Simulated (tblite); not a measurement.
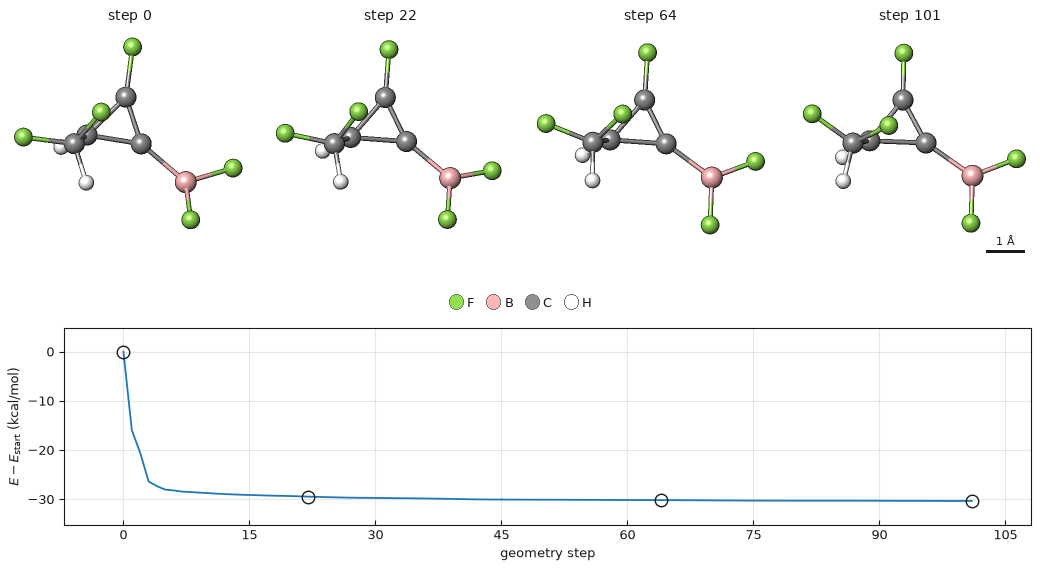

Frames of a relaxation of C4H2BF5, marked on the history of the run. The picture is a ball-and-stick view, seen at a tilt.

Theory: GFN2-xTB geometry optimisation, gas phase in tblite 0.8.0. 

Q: Describe the path.

A: The largest move after the best rigid fit is that of an F atom, 0.67 Å. Largest moves by element: F 0.67 Å, H 0.63 Å, B 0.27 Å, C 0.18 Å. Some distances before and after: B–F 1.470 → 1.315 Å, C–F 1.377 → 1.297 Å, B–C 1.576 → 1.524 Å, C–C 1.496 → 1.539 Å. Among the angles between lasting bonds that change: C–C–H 105.7° → 113.0°, C–C–C 111.8° → 119.0°, C–C–H 119.7° → 112.5°. Among other motions, torsion angles change about C–C by about 35°. Over 101 geometry steps the energy falls by 30.3 kcal/mol. Cost: 0.93 s on 1 thread of Arm Neoverse N1, with other jobs on the host. From step 0 to 22: an F atom moves most (0.29 Å), energy −29.5 kcal/mol. From step 22 to 64: an F atom moves most (0.40 Å), energy −0.71 kcal/mol. From step 64 to 101: an F atom moves most (0.34 Å), energy −0.17 kcal/mol.
